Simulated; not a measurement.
# Dielectric response of SiC (10-10) films, part 2 of 5

How well do thin wurtzite SiC (10-10) films screen a perpendicular field?

Plane-wave DFT, r2SCAN, built-in PAW (the session's first sound run).

So far. Step 2 (Relaxing the film, 12 atoms, units 3): The gap is 1.66 eV, with the valence edge 5.55 eV and the conduction edge 3.89 eV under the upper vacuum level.

## 3. Single point on the relaxed film, 12 atoms, units 3

The film was relaxed beforehand; a single point on the relaxed positions gives its levels and potential.

input.yaml

```yaml
crystal:
  lattice:
    - [3.08, 0.0, 0.0]
    - [0.0, 5.05, 0.0]
    - [0.0, 0.0, 24.2238359019]
  atoms:
    - { symbol: Si, position: [0.0, 0.0234713965, 0.3821627753] }
    - { symbol: C, position: [0.0, 0.3640844962, 0.3758023698] }
    - { symbol: Si, position: [0.5, 0.4917990316, 0.4052077129] }
    - { symbol: C, position: [0.5, 0.8653647338, 0.4065570826] }
    - { symbol: Si, position: [0.5, 0.0029673148, 0.4828700241] }
    - { symbol: C, position: [0.5, 0.3773129962, 0.4822164768] }
    - { symbol: Si, position: [0.0, 0.5029673245, 0.5171299658] }
    - { symbol: C, position: [0.0, 0.8773130076, 0.51778353] }
    - { symbol: Si, position: [0.0, -0.0082009717, 0.5947922849] }
    - { symbol: C, position: [0.0, 0.3653647357, 0.5934429277] }
    - { symbol: Si, position: [0.5, 0.5234714263, 0.6178372162] }
    - { symbol: C, position: [0.5, 0.8640845085, 0.6241976339] }
kpoints:
  mp_grid: { grid: [8, 6, 1] }
hamiltonian:
  xc: r2scan
scf:
  occupations: { method: fixed }
  convergence: { dr2_threshold: 1.0e-09 }
efield:
  axis: 3
  dipole_correction: true
  ramp_position: 0.97
  ramp_width: 0.06
output:
  eigenvalues: true
  write_potential: true
  write_density: true
  volumetric_format: npy
```

On the command line:

```
$ dft run input.yaml --threads 8 --pin off --max-ram 12288MiB --backend cpu --events-out ev --progress --plain --runs-dir out
```

Numbers of over 12 decimals in the logs are rounded to 6 here.

The log of the run:

```text
[...]
Crystal: 12 atoms, lattice volume = 376.778 Å³
Basis set: ecut = 500 eV, 9633 PW (Γ), exchange–correlation on 96×160×720 points (64 copies of the dense FFT grid, shifted against one another)
Bands: 36, of which v1, the nominal top of the filled ones, is band 24 counted from 1 (23 counted from 0)
Symmetry: 2 space group operations
k-points: 20 of 48 (time reversal used)
[...]
SCF iter   1: F=—  HF=-5342.716596 eV  |F-HF|=—  |Δ(HF+E_count)|=         —  Δρ=4.45e-3  dr2=8.56e-2  dr2_τ=1.15e0  ethr=1.77e-3  p=-0.000 e·Å  D=-5.17e-8 V/Å  ΔV_dip=0.00 eV  dr2_dipole=1.06e-7  V_vac-E_F(+/−)=5.34/5.34 eV  ⟨swp⟩=5.2  Hψ=3542  notcnv=0  defer=198
[...]
SCF iter  12: F=-5342.970073 eV  HF=-5342.970073 eV  |F-HF|=3.64e-11  |Δ(HF+E_count)|=  7.28e-10  Δρ=9.39e-8  dr2=2.98e-11  dr2_τ=1.17e-12  ethr=1.00e-12  p=-0.000 e·Å  D=-1.23e-7 V/Å  ΔV_dip=0.00 eV  dr2_dipole=3.27e-15  V_vac-E_F(+/−)=5.55/5.55 eV  ⟨swp⟩=3.5  Hψ=2279  notcnv=0
SCF 1 converged in 12 iterations: F = -5342.970073 eV  dr2 = 2.98e-11
[...]
SCF converged after 12 iterations
[...]
an eigenvalue changed by more than its tolerance at an iteration that met the thresholds in force, so the SCF went on 1 time: the last check found none over its tolerance
Free energy (F): -5342.970073 eV
[...]
Internal energy: -5342.970073 eV  (E = F + TS)
E sigma→0 (E₀):  -5342.970073 eV
Fermi energy:    -0.534008 eV
Dipole field:    D = -0.000000 V/Å  (p = -0.000000 e·Å, saw-weighted, corrected)
Work function:   Φ+ = 5.5455 eV   Φ− = 5.5455 eV
[...]
--- Band table (eV; the first three rows and the last of 20) ---
  k-point 0: bands = [... 20 lower, -1.3775, -1.2965, -0.9997, -0.5560, 2.1536, 2.4085, 2.9104, 3.5469, ... 8 higher]
  k-point 1: bands = [... 20 lower, -1.8104, -1.4117, -1.1403, -0.6888, 2.1225, 2.4296, 2.8338, 3.3138, ... 8 higher]
  k-point 2: bands = [... 20 lower, -2.0794, -1.4903, -1.4670, -0.8829, 1.9862, 2.2227, 3.0691, 3.2294, ... 8 higher]
  k-point 19: bands = [... 20 lower, -2.8596, -2.8596, -1.0336, -1.0336, 1.1214, 1.1214, 3.5332, 3.5332, ... 8 higher]
```

It took 11 s on 8 threads of Arm Neoverse V2, shared host; peak memory 1.7 GiB; 87 s of CPU time.

In the SCF lines HF is the Harris–Foulkes energy and dr2 the Hartree energy of the density residual, in eV; the loop may stop once dr2 is under the threshold and the program's other checks hold. Hψ counts applications of the Hamiltonian.

Numbers from this step:

```yaml
dipole_along_the_normal: -1.38e-7 e·Å
```

Running mean over 2.667 Å of the planar mean; the ramp of the sawtooth is left out. Electron's electrostatic potential energy less the highest filled level against z:

```csv
z (Å),electron's electrostatic potential energy less the highest filled level (eV)
4,5.55
6,5.52
8,0.421
10,-8.20
12,-7.80
14,-8.47
16,-1.37
18,5.49
20,5.55
```

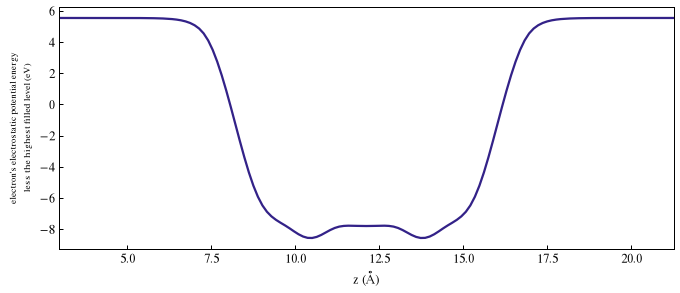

Electron's electrostatic potential energy less the highest filled level, plotted against z.

The gap is 1.66 eV, with the valence edge 5.55 eV and the conduction edge 3.89 eV under the upper vacuum level.

## 4. Atoms held, 12 atoms, units 3, field 0.05 V/Å

A sawtooth potential applies the field, turning back in the middle of the vacuum. With the dipole correction the typed value is the field outside the slab. The induced dipole is small, so the SCF threshold is tight.

input.yaml, as its differences from that of step 3:

```diff
@@ -24,3 +24,3 @@
   occupations: { method: fixed }
-  convergence: { dr2_threshold: 1.0e-09 }
+  convergence: { dr2_threshold: 1.0e-10 }
 efield:
@@ -30,4 +30,4 @@
   ramp_width: 0.06
+  amplitude: 0.05
 output:
-  eigenvalues: true
   write_potential: true
```

The log of the run:

```text
[...]
Crystal: 12 atoms, lattice volume = 376.778 Å³
Basis set: ecut = 500 eV, 9633 PW (Γ), exchange–correlation on 96×160×720 points (64 copies of the dense FFT grid, shifted against one another)
Bands: 36, of which v1, the nominal top of the filled ones, is band 24 counted from 1 (23 counted from 0)
Symmetry: 2 space group operations
k-points: 20 of 48 (time reversal used)
[...]
SCF iter   1: F=—  HF=-5342.722152 eV  |F-HF|=—  |Δ(HF+E_count)|=         —  Δρ=4.49e-3  dr2=1.08e-1  dr2_τ=1.15e0  ethr=1.77e-3  p=-0.000 e·Å  D=-5.17e-8 V/Å  ΔV_dip=0.00 eV  dr2_dipole=1.11e-2  V_vac-E_F(+/−)=5.86/4.76 eV  ⟨swp⟩=5.2  Hψ=3548  notcnv=0  defer=197
[...]
SCF iter  12: F=-5342.970902 eV  HF=-5342.970902 eV  |F-HF|=1.09e-11  |Δ(HF+E_count)|=  7.35e-10  Δρ=8.15e-8  dr2=2.37e-11  dr2_τ=8.82e-13  ethr=1.00e-12  p=0.033 e·Å  D=1.59e-2 V/Å  ΔV_dip=-0.39 eV  dr2_dipole=4.61e-14  V_vac-E_F(+/−)=5.89/5.17 eV  ⟨swp⟩=20.8  Hψ=5070  notcnv=0
SCF 1 converged in 12 iterations: F = -5342.970902 eV  dr2 = 2.37e-11
[...]
SCF converged after 12 iterations
[...]
Free energy (F): -5342.970902 eV
[...]
Internal energy: -5342.970902 eV  (E = F + TS)
E sigma→0 (E₀):  -5342.970902 eV
Fermi energy:    -0.533775 eV
Dipole field:    D = 0.015921 V/Å  (p = 0.033151 e·Å, saw-weighted, corrected)
Work function:   not extracted (applied field tilts the vacuum); planar V_es + V_field profile in the machine report
[...]
--- Band table (eV; the first three rows and the last of 20) ---
  k-point 0: bands = [... 20 lower, -1.3776, -1.2969, -0.9997, -0.5558, 2.1516, 2.4097, 2.9104, 3.5466, ... 8 higher]
  k-point 1: bands = [... 20 lower, -1.8104, -1.4121, -1.1403, -0.6886, 2.1205, 2.4310, 2.8337, 3.3135, ... 8 higher]
  k-point 2: bands = [... 20 lower, -2.0795, -1.4903, -1.4676, -0.8827, 1.9835, 2.2250, 3.0688, 3.2293, ... 8 higher]
  k-point 19: bands = [... 20 lower, -2.8609, -2.8583, -1.0511, -1.0163, 1.1039, 1.1385, 3.5287, 3.5371, ... 8 higher]
```

The job ended after 10 s (8 threads; peak memory 1.7 GiB; 80 s of CPU time).

Numbers from this step:

```yaml
gap_on_the_k_mesh: 1.638 eV
dipole_along_the_normal: 0.03315 e·Å
```

The dipole is 0.0332 e·Å, and the gap on the mesh 1.638 eV.

## 5. Single point, 12 atoms, units 3, field -0.05 V/Å

input.yaml, as its differences from that of step 4:

```diff
@@ -30,3 +30,3 @@
   ramp_width: 0.06
-  amplitude: 0.05
+  amplitude: -0.05
 output:
```

The log of the run:

```text
[...]
Crystal: 12 atoms, lattice volume = 376.778 Å³
Basis set: ecut = 500 eV, 9633 PW (Γ), exchange–correlation on 96×160×720 points (64 copies of the dense FFT grid, shifted against one another)
Bands: 36, of which v1, the nominal top of the filled ones, is band 24 counted from 1 (23 counted from 0)
Symmetry: 2 space group operations
k-points: 20 of 48 (time reversal used)
[...]
k-point 0: bands = [... 20 lower, -1.3776, -1.2969, -0.9997, -0.5558, 2.1516, 2.4097, 2.9104, 3.5466, ... 8 higher]
  k-point 1: bands = [... 20 lower, -1.8104, -1.4121, -1.1403, -0.6886, 2.1205, 2.4310, 2.8337, 3.3135, ... 8 higher]
  k-point 2: bands = [... 20 lower, -2.0795, -1.4903, -1.4676, -0.8827, 1.9835, 2.2250, 3.0688, 3.2293, ... 8 higher]
  k-point 19: bands = [... 20 lower, -2.8609, -2.8583, -1.0511, -1.0163, 1.1039, 1.1385, 3.5287, 3.5371, ... 8 higher]
[key lines of the parts left out:]
SCF converged after 12 iterations
Free energy (F): -5342.970902 eV
Fermi energy:    -0.533775 eV
Dipole field:    D = -0.015921 V/Å  (p = -0.033151 e·Å, saw-weighted, corrected)
```

It took 10 s on 8 threads; peak memory 1.7 GiB.

The dipole is -0.0332 e·Å, and the gap on the mesh 1.638 eV.

## 6. Response with the atoms held, 12 atoms, units 3

This step: plane-wave DFT, r2SCAN, built-in PAW; response to a field along the normal, atoms held.

The two fields give this film's response with the atoms held: the electronic part.

This step gave:

| Property | Result |
| --- | --- |
| equivalent conductor thickness p/(ε₀AE) | 7.713 Å |
| distance between the outer atoms | 6.017 Å |
| thickness | 8.002 Å |

Local field over the applied field, running mean. From the potentials at -0.05 and 0.05 V/Å; running mean over 2.667 Å, taken twice. Table of local field over applied field by z:

```csv
z (Å),local field over applied field
5,0.987
6,0.929
7,0.765
8,0.504
9,0.261
10,0.135
11,0.109
12,0.110
13,0.109
14,0.122
15,0.222
16,0.443
17,0.712
18,0.903
19,0.981
20,0.997
```

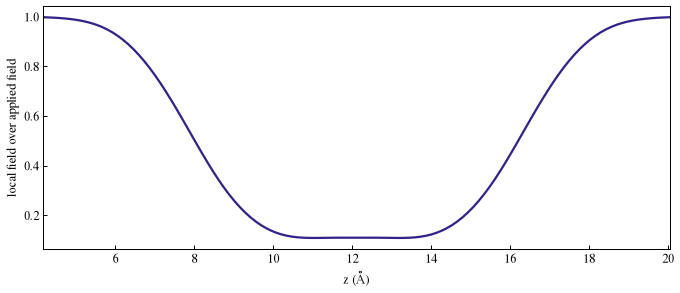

Local field over applied field, plotted against z.

The induced electron density oscillates, so the rows of the table below give means over windows of 1 Å about each position, cut where the curve ends. Its maxima inside the range that stand out by 2 % of the span (Å: e/Å³ per V/Å): 8.2: 0.00334, 11.7: 0.00140, 14.3: 0.00104. Its minima: 10.0: -0.00104, 12.5: -0.00140, 16.0: -0.00334.

Electrons, planar mean, per unit field. The induced electron density by z; means over each step:

```csv
z (Å),induced electron density (e/Å³ per V/Å)
5,2.2e-5
6,1.8e-4
7,0.00110
8,0.00293
9,0.00118
10,-7.3e-4
11,1.5e-4
12,2.7e-4
13,-4.7e-4
14,6.8e-4
15,-5.8e-4
16,-0.00288
17,-0.00152
18,-2.8e-4
19,-3.6e-5
20,-5.6e-6
```

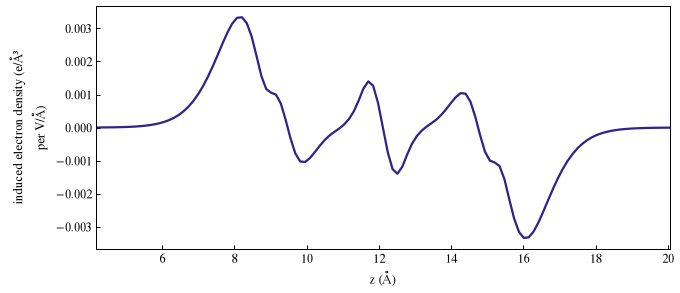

Induced electron density, plotted against z.

By hand: between -0.05 and 0.05 V/Å the dipole changes by 0.06630 e·Å, a slope of 0.6630 e·Å²/V. A perfect conductor of thickness t has p = ε₀AEt, so t = 180.95 × 0.6630 / 15.554 = 7.71 Å (e/ε₀ = 180.95 V·Å, A in Å²).

The induced dipole is that of a conductor 7.71 Å thick.

## 7. Relaxing in the field, 12 atoms, field 0.05 V/Å

This step: plane-wave DFT, r2SCAN, built-in PAW.

Now the atoms may follow the field. A weak field makes forces of meV/Å to tens of meV/Å, so the force tolerance is set well below the usual one.

input.yaml, as its differences from that of step 5:

```diff
@@ -30,3 +30,6 @@
   ramp_width: 0.06
-  amplitude: -0.05
+  amplitude: 0.05
+relax:
+  f_tol: 0.0006
+  max_steps: 70
 output:
```

The log of the run:

```text
[...]
Crystal: 12 atoms, lattice volume = 376.778 Å³
Basis set: ecut = 500 eV, 9633 PW (Γ), exchange–correlation on 96×160×720 points (64 copies of the dense FFT grid, shifted against one another)
Bands: 36, of which v1, the nominal top of the filled ones, is band 24 counted from 1 (23 counted from 0)
Symmetry: 2 space group operations
k-points: 20 of 48 (time reversal used)
[...]
SCF iter   1: F=—  HF=-5342.722152 eV  |F-HF|=—  |Δ(HF+E_count)|=         —  Δρ=4.49e-3  dr2=1.08e-1  dr2_τ=1.15e0  ethr=1.77e-3  p=-0.000 e·Å  D=-5.17e-8 V/Å  ΔV_dip=0.00 eV  dr2_dipole=1.11e-2  V_vac-E_F(+/−)=5.86/4.76 eV  ⟨swp⟩=5.2  Hψ=3548  notcnv=0  defer=197
[...]
SCF iter  12: F=-5342.970902 eV  HF=-5342.970902 eV  |F-HF|=3.55e-11  |Δ(HF+E_count)|=  7.48e-10  Δρ=8.17e-8  dr2=2.38e-11  dr2_τ=8.69e-13  ethr=1.00e-12  p=0.033 e·Å  D=1.59e-2 V/Å  ΔV_dip=-0.39 eV  dr2_dipole=4.99e-14  V_vac-E_F(+/−)=5.89/5.17 eV  ⟨swp⟩=9.0  Hψ=4149  notcnv=0
SCF 1 converged in 12 iterations: F = -5342.970902 eV  dr2 = 2.38e-11
[...]
relax step   1: F+E_penalty+E_count = -5342.97090189 eV  Δ(F+E_penalty+E_count) = +0.000e0 eV  max|allowed force component| = 1.752e-2 eV/Å  Δτ_max = 0.0000 Å  (12 SCF iters, accepted)
[...]
SCF iter   7: F=-5342.970932 eV  HF=-5342.970932 eV  |F-HF|=4.37e-11  |Δ(HF+E_count)|=  3.26e-10  Δρ=1.43e-7  dr2=5.91e-11  dr2_τ=4.61e-12  ethr=1.00e-12  p=0.034 e·Å  D=1.63e-2 V/Å  ΔV_dip=-0.40 eV  dr2_dipole=1.22e-12  V_vac-E_F(+/−)=5.88/5.17 eV  ⟨swp⟩=8.6  Hψ=4139  notcnv=0
SCF 2 converged in 7 iterations: F = -5342.970932 eV  dr2 = 5.91e-11
relax step   2: F+E_penalty+E_count = -5342.97093183 eV  Δ(F+E_penalty+E_count) = -2.994e-5 eV  max|allowed force component| = 8.280e-3 eV/Å  Δτ_max = 0.0009 Å  (7 SCF iters, accepted)
SCF iter   1: F=—  HF=-5342.970963 eV  |F-HF|=—  |Δ(HF+E_count)|=         —  Δρ=5.84e-5  dr2=2.11e-5  dr2_τ=1.16e-5  ethr=4.24e-7  p=0.034 e·Å  D=1.63e-2 V/Å  ΔV_dip=-0.40 eV  dr2_dipole=5.52e-6  V_vac-E_F(+/−)=5.88/5.17 eV  ⟨swp⟩=2.0  Hψ=1484  notcnv=0  defer=200
[...]
SCF iter   7: F=-5342.970940 eV  HF=-5342.970940 eV  |F-HF|=4.55e-11  |Δ(HF+E_count)|=  7.43e-10  Δρ=1.73e-7  dr2=7.73e-11  dr2_τ=5.08e-12  ethr=1.00e-12  p=0.035 e·Å  D=1.67e-2 V/Å  ΔV_dip=-0.40 eV  dr2_dipole=1.24e-12  V_vac-E_F(+/−)=5.88/5.18 eV  ⟨swp⟩=7.0  Hψ=4535  notcnv=0
SCF 3 converged in 7 iterations: F = -5342.970940 eV  dr2 = 7.73e-11
relax step   3: F+E_penalty+E_count = -5342.97093986 eV  Δ(F+E_penalty+E_count) = -8.030e-6 eV  max|allowed force component| = 1.047e-3 eV/Å  Δτ_max = 0.0006 Å  (7 SCF iters, accepted)
SCF iter   1: F=—  HF=-5342.970960 eV  |F-HF|=—  |Δ(HF+E_count)|=         —  Δρ=1.32e-5  dr2=7.26e-7  dr2_τ=6.37e-7  ethr=2.18e-8  p=0.035 e·Å  D=1.67e-2 V/Å  ΔV_dip=-0.40 eV  dr2_dipole=4.59e-9  V_vac-E_F(+/−)=5.88/5.18 eV  ⟨swp⟩=2.1  Hψ=1432  notcnv=0  defer=118
[...]
SCF iter   6: F=-5342.970940 eV  HF=-5342.970940 eV  |F-HF|=3.64e-11  |Δ(HF+E_count)|=  9.46e-11  Δρ=1.11e-7  dr2=4.25e-11  dr2_τ=8.37e-13  ethr=1.00e-12  p=0.035 e·Å  D=1.67e-2 V/Å  ΔV_dip=-0.40 eV  dr2_dipole=6.73e-12  V_vac-E_F(+/−)=5.88/5.18 eV  ⟨swp⟩=8.0  Hψ=3827  notcnv=0
SCF 4 converged in 6 iterations: F = -5342.970940 eV  dr2 = 4.25e-11
relax step   4: F+E_penalty+E_count = -5342.97094011 eV  Δ(F+E_penalty+E_count) = -2.480e-7 eV  max|allowed force component| = 1.800e-4 eV/Å  Δτ_max = 0.0001 Å  (6 SCF iters, accepted)
NSCF: frozen V_eff on 20 k-points
[...]
SCF iter   2: F=-5342.970940 eV  HF=-5342.970940 eV  |F-HF|=8.19e-12  |Δ(HF+E_count)|=    0.00e0  Δρ=6.13e-8  dr2=1.65e-11  dr2_τ=2.74e-13  ethr=1.00e-12  p=0.035 e·Å  D=1.67e-2 V/Å  ΔV_dip=-0.40 eV  dr2_dipole=4.63e-12  V_vac-E_F(+/−)=5.88/5.18 eV  ⟨swp⟩=7.2  Hψ=3594  notcnv=0
SCF 5 converged in 2 iterations: F = -5342.970940 eV  dr2 = 1.65e-11
[...]
SCF converged after 2 iterations
[...]
Free energy (F): -5342.970940 eV
[...]
Internal energy: -5342.970940 eV  (E = F + TS)
E sigma→0 (E₀):  -5342.970940 eV
Fermi energy:    -0.533981 eV
Dipole field:    D = 0.016660 V/Å  (p = 0.034688 e·Å, saw-weighted, corrected)
Work function:   not extracted (applied field tilts the vacuum); planar V_es + V_field profile in the machine report
[...]
--- Forces (eV/Å), atoms counted from 1 ---
  atom   1  Si     0.00000000    -0.00001831    -0.00010158
  atom   2  C      0.00000000    -0.00003537     0.00006279
  atom   3  Si     0.00000000     0.00000258    -0.00016621
  atom   4  C      0.00000000     0.00003128    -0.00007001
  atom   5  Si     0.00000000    -0.00016791     0.00012297
  atom   6  C      0.00000000    -0.00006231     0.00015627
  atom   7  Si     0.00000000     0.00018120     0.00009583
  atom   8  C      0.00000000     0.00004794     0.00013203
  atom   9  Si     0.00000000     0.00001944    -0.00013860
  atom  10  C      0.00000000    -0.00004127    -0.00004004
  atom  11  Si     0.00000000     0.00000178    -0.00009838
  atom  12  C      0.00000000     0.00006559     0.00004574
  max |Σ_I F_I| component: 2.46e-5 eV/Å
--- Band table (eV; the first three rows and the last of 20) ---
  k-point 0: bands = [... 20 lower, -1.3776, -1.2969, -0.9999, -0.5560, 2.1528, 2.4088, 2.9102, 3.5465, ... 8 higher]
  k-point 1: bands = [... 20 lower, -1.8106, -1.4120, -1.1404, -0.6888, 2.1217, 2.4300, 2.8336, 3.3135, ... 8 higher]
  k-point 2: bands = [... 20 lower, -2.0796, -1.4905, -1.4674, -0.8829, 1.9853, 2.2234, 3.0688, 3.2293, ... 8 higher]
  k-point 19: bands = [... 20 lower, -2.8604, -2.8589, -1.0454, -1.0221, 1.1121, 1.1304, 3.5294, 3.5364, ... 8 higher]
--- Relaxed structure (4 steps of the walk, 4 accepted, 0 SCFs on fresh bases) ---
  F+E_penalty+E_count = -5342.97094011 eV   max|allowed force component| = 1.800e-4 eV/Å
  atoms:
    - { symbol: Si, position: [0.0, 0.023528, 0.382195] }
    - { symbol: C, position: [0.0, 0.364152, 0.375761] }
    - { symbol: Si, position: [0.5, 0.491803, 0.405217] }
    - { symbol: C, position: [0.5, 0.865375, 0.406549] }
    - { symbol: Si, position: [0.5, 0.00297779, 0.482890] }
    - { symbol: C, position: [0.5, 0.377320, 0.482203] }
    - { symbol: Si, position: [0.0, 0.502953, 0.517150] }
    - { symbol: C, position: [0.0, 0.877303, 0.517770] }
    - { symbol: Si, position: [0.0, -0.00820332, 0.594804] }
    - { symbol: C, position: [0.0, 0.365349, 0.593436] }
    - { symbol: Si, position: [0.5, 0.523417, 0.617868] }
    - { symbol: C, position: [0.5, 0.864025, 0.624158] }
```

Elapsed: 29 s, on 8 threads; peak memory 1.7 GiB; 3.7 min of CPU time.

Hardly anything moved in the relaxation; the energy changed by under 0.2 meV an atom.

This step gave:

```yaml
gap_on_the_k_mesh: 1.646 eV
dipole_along_the_normal: 0.03469 e·Å
```

The relaxation took 4 steps and lowered the energy by 3.8e-5 eV; the largest force on the free atoms ends at 1.8e-4 eV/Å.

The dipole is 0.0347 e·Å, and the gap on the mesh 1.646 eV.

## 8. Field on, atoms free, 12 atoms, field -0.05 V/Å

The opposite sign, again from the field-free geometry; the difference of the two cancels what relaxes without a field.

input.yaml, as its differences from that of step 7:

```diff
@@ -30,3 +30,3 @@
   ramp_width: 0.06
-  amplitude: 0.05
+  amplitude: -0.05
 relax:
```

The log of the run:

```text
[...]
Crystal: 12 atoms, lattice volume = 376.778 Å³
Basis set: ecut = 500 eV, 9633 PW (Γ), exchange–correlation on 96×160×720 points (64 copies of the dense FFT grid, shifted against one another)
Bands: 36, of which v1, the nominal top of the filled ones, is band 24 counted from 1 (23 counted from 0)
Symmetry: 2 space group operations
k-points: 20 of 48 (time reversal used)
[...]
- { symbol: Si, position: [0.5, 0.00295308, 0.482850] }
    - { symbol: C, position: [0.5, 0.377303, 0.482230] }
    - { symbol: Si, position: [0.0, 0.502978, 0.517110] }
    - { symbol: C, position: [0.0, 0.877320, 0.517797] }
    - { symbol: Si, position: [0.0, -0.00819713, 0.594783] }
    - { symbol: C, position: [0.0, 0.365375, 0.593451] }
    - { symbol: Si, position: [0.5, 0.523528, 0.617805] }
    - { symbol: C, position: [0.5, 0.864152, 0.624239] }
[key lines of the parts left out:]
SCF converged after 2 iterations
Free energy (F): -5342.970940 eV
Fermi energy:    -0.533981 eV
Dipole field:    D = -0.016660 V/Å  (p = -0.034689 e·Å, saw-weighted, corrected)
```

Elapsed: 29 s, on 8 threads; peak memory 1.7 GiB; 3.7 min of CPU time.

Hardly anything moved in the relaxation; the energy changed by under 0.2 meV an atom.

The relaxation took 4 steps and lowered the energy by 3.8e-5 eV; the largest force on the free atoms ends at 1.8e-4 eV/Å.

The dipole is -0.0347 e·Å, and the gap on the mesh 1.646 eV.

## 9. Response with the atoms relaxed, 12 atoms, units 3

This step: plane-wave DFT, r2SCAN, built-in PAW; response to a field along the normal, atoms relaxed.

The two relaxed runs give the static response.

Numbers from this step:

```
equivalent conductor thickness p/(ε₀AE) : 8.071 Å
```

Local field over the applied field, running mean. From the potentials at -0.05 and 0.05 V/Å; running mean over 2.667 Å, taken twice. Table of local field over applied field by z:

```csv
z (Å),local field over applied field
5,0.988
6,0.931
7,0.767
8,0.480
9,0.225
10,0.0854
11,0.0655
12,0.0681
13,0.0643
14,0.0769
15,0.180
16,0.415
17,0.709
18,0.904
19,0.982
20,0.997
```

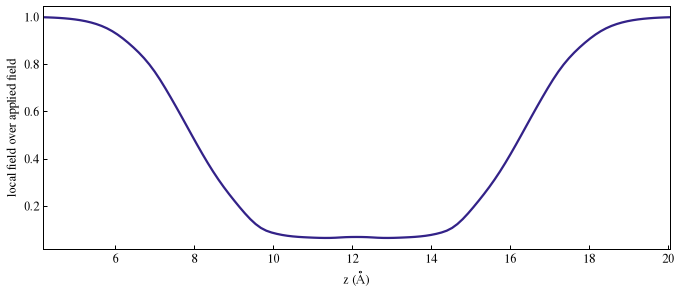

Local field over applied field against z.

The induced dipole is that of a conductor 8.07 Å thick.

(Part 2 of 5 ends here.)

[Logs are printed without paths, hosts, clocks, repeated set-up lines and the standing remarks that a program may print on its own settings, such as how far it seeks lower states.]

[Hosts, paths, dates, database ids (printed as entryN), source tags and the programs' standing remarks are cut or masked in the printed files.]

[Maps of the electrostatic potential energy from the program leave out the sawtooth potential of an applied field or a dipole correction, so their vacuum need not be flat; planar profiles and work functions include it.]
